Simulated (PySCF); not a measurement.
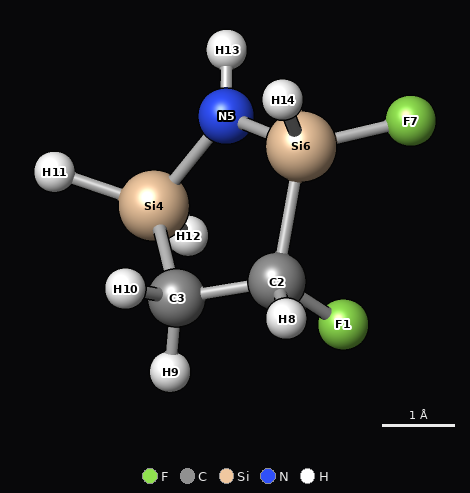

*The structure (ball-and-stick view, seen at a tilt; atoms are numbered from 1 in the order of the input).*

C$_{2}$H$_{7}$F$_{2}$NSi$_{2}$: NMR shielding calculation

The run: NMR shielding calculation of C$_{2}$H$_{7}$F$_{2}$NSi$_{2}$. Method and program: GIAO PBE0/pcSseg-1 NMR shielding, non-relativistic, gas phase (PySCF 2.14.0).

The geometry comes from this level: GFN2-xTB. Figures and captions count atoms from 1; the log counts them from 0 in places.

The input
```
{"job": {"kind": "nmr", "xc": "PBE0", "basis": "pcSseg-1"}, "charge": 0, "multiplicity": 1}
F      0.026335    -1.705210    -1.370631
C      0.093451    -1.327313    -0.031056
C     -1.192959    -0.588457     0.331248
Si    -1.037387     1.216243    -0.260518
N      0.694385     1.320838    -0.079312
Si     1.569630    -0.129975     0.195396
F      2.709114    -0.340467    -0.919279
H      0.174731    -2.272096     0.517695
H     -2.047224    -1.112751    -0.096516
H     -1.304495    -0.620988     1.415048
H     -1.670208     2.172370     0.650830
H     -1.450392     1.411540    -1.650870
H      1.169506     2.199110    -0.191258
H      2.264834    -0.223318     1.467056
```

The first line tells a small driver script what to run in PySCF; the rest is the geometry in Å.

Machine: 1 CPU thread, shared host.

Launch command:
```bash
OMP_NUM_THREADS=1 python <driver script> task.json out
```

What the program printed
```
coarse grid: 13000 points
cycle   1  E = -913.1568545027  dE =  7.363e-01  |g| = 7.898e-01  |ddm| = 3.435e+00
cycle   2  E = -913.0430235922  dE =  1.138e-01  |g| = 1.161e+00  |ddm| = 1.434e+00
cycle   3  E = -913.2668104455  dE = -2.238e-01  |g| = 7.282e-02  |ddm| = 9.042e-01
cycle   4  E = -913.2675848483  dE = -7.744e-04  |g| = 3.878e-02  |ddm| = 8.587e-02
cycle   5  E = -913.2679340681  dE = -3.492e-04  |g| = 6.876e-03  |ddm| = 3.660e-02
cycle   6  E = -913.2679424562  dE = -8.388e-06  |g| = 3.024e-03  |ddm| = 7.855e-03
final grid: 118072 points
cycle   7  E = -913.3169924322  dE = -2.480e-05  |g| = 1.107e-02  |ddm| = 2.070e-02
cycle   8  E = -913.3169608803  dE =  3.155e-05  |g| = 1.699e-02  |ddm| = 2.035e-02
cycle   9  E = -913.3170168221  dE = -5.594e-05  |g| = 7.691e-04  |ddm| = 1.221e-02
cycle  10  E = -913.3170169073  dE = -8.512e-08  |g| = 3.264e-04  |ddm| = 7.837e-04
cycle  11  E = -913.3170169244  dE = -1.710e-08  |g| = 5.662e-05  |ddm| = 2.395e-04
cycle  12  E = -913.3170169247  dE = -3.442e-10  |g| = 2.867e-05  |ddm| = 5.847e-05
```

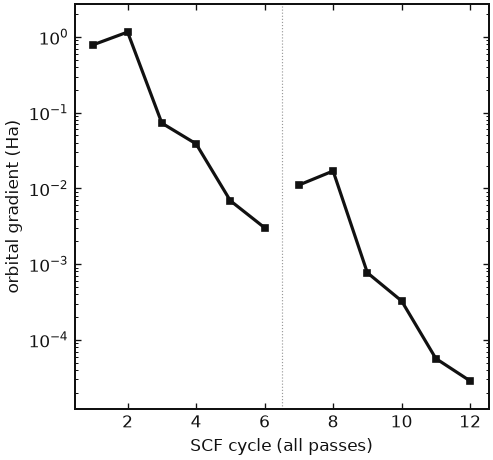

*Convergence of the self-consistent field: orbital gradient against the SCF cycle. The dotted line marks the change from a coarse to the final integration grid.*

The first 6 cycles use a coarse grid, the final grid takes over at cycle 7, and the field converges after 12 cycles in all.

```
converged SCF energy = -913.3170169247

GIAO shielding tensors (ppm)
atom      isotropic    diamagn.    paramagn.     s11        s22        s33       span
  0 F      414.020     474.958     -60.938    364.825    395.789    481.446    116.621
  1 C      100.906     249.582    -148.676     62.749     79.466    160.503     97.755
  2 C      168.115     253.845     -85.731    152.903    164.757    186.685     33.782
  3 Si     374.929     879.625    -504.696    346.592    356.568    421.627     75.035
  4 N      232.809     325.221     -92.412    194.941    230.396    273.090     78.149
  5 Si     356.614     877.897    -521.283    316.497    361.953    391.393     74.896
  6 F      341.391     466.996    -125.605    280.068    353.987    390.119    110.051
  7 H       26.640      29.873      -3.232     22.752     26.547     30.622      7.869
  8 H       30.071      30.126      -0.054     25.977     27.477     36.760     10.783
  9 H       30.725      31.419      -0.694     26.406     27.752     38.018     11.612
 10 H       26.791      28.698      -1.907     23.270     24.337     32.767      9.498
 11 H       26.504      28.935      -2.431     23.328     23.834     32.350      9.022
 12 H       30.895      30.422       0.474     22.729     27.154     42.803     20.075
 13 H       26.506      28.823      -2.317     22.701     24.163     32.652      9.951
```

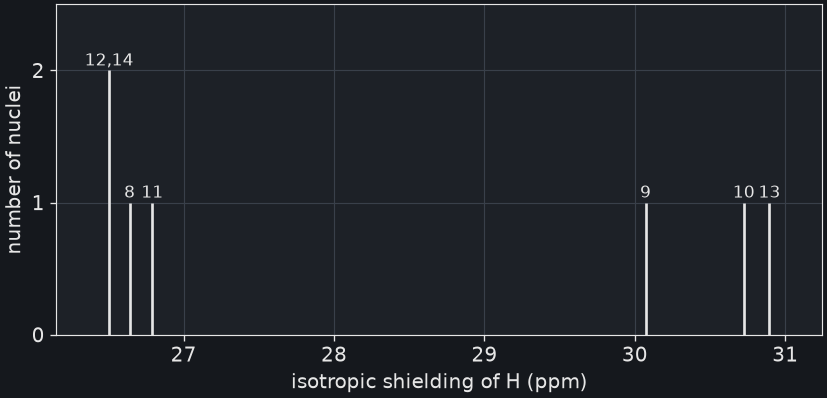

*Isotropic shieldings of the hydrogen nuclei in this fixed geometry, labelled by atom number; shielding grows to the right, so chemical shift grows to the left.*

The least shielded is H12 (26.5 ppm), the most shielded H13 (30.9 ppm).

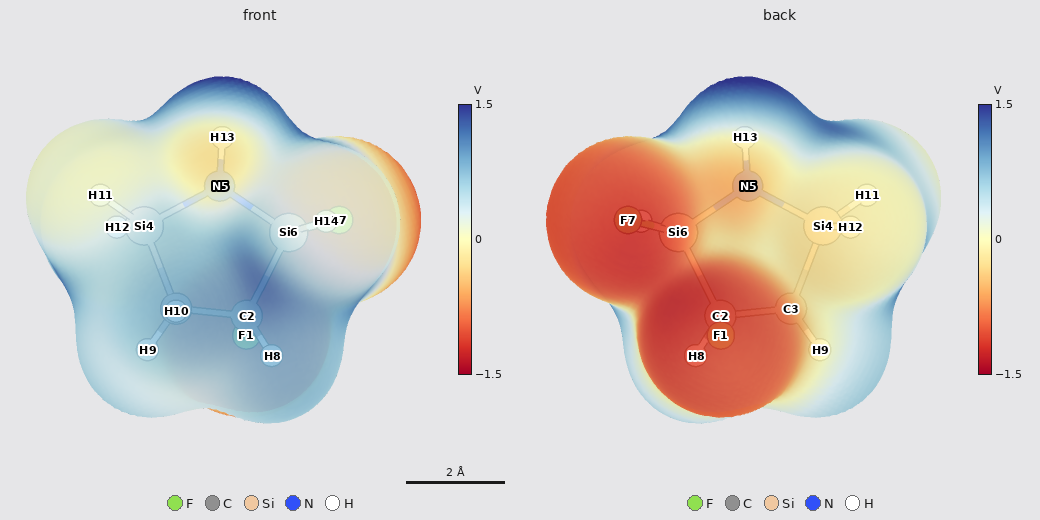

*The molecular electrostatic potential painted on the density surface at 0.001 e/bohr³, seen face on and from behind; the colour scale runs from red (negative) to blue (positive).*

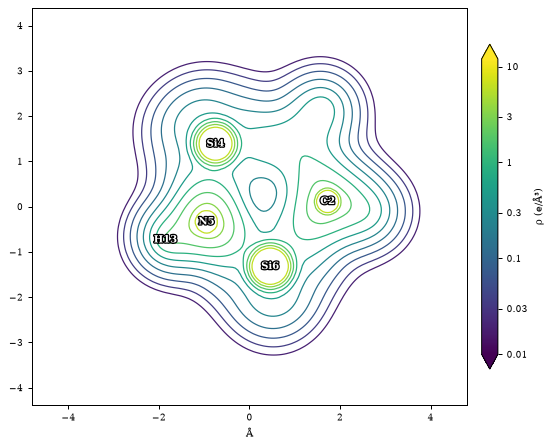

*Electron density on the plane of atoms C2, Si6 and N5.*

N–H (1.00 Å): ρ is about 2.8 e/Å³ halfway, with its minimum of 2.2 e/Å³ about 0.8 Å from N.

Key numbers

- outcome: converged
- total energy: −913.317017 hartree
- HOMO: −7.74 eV
- LUMO: 0.29 eV
- dipole moment: 3.00 D
- isotropic shielding, F: 341.4 to 414.0 ppm
- isotropic shielding, C: 100.9 to 168.1 ppm
- isotropic shielding, Si: 356.6 to 374.9 ppm
- isotropic shielding, N: 232.8 ppm
- isotropic shielding, H: 26.5 to 30.9 ppm
- wall time: 23 s
- peak memory: 0.76 GiB

Hardware used: one thread of Arm Neoverse V2. The machine was shared with other jobs.
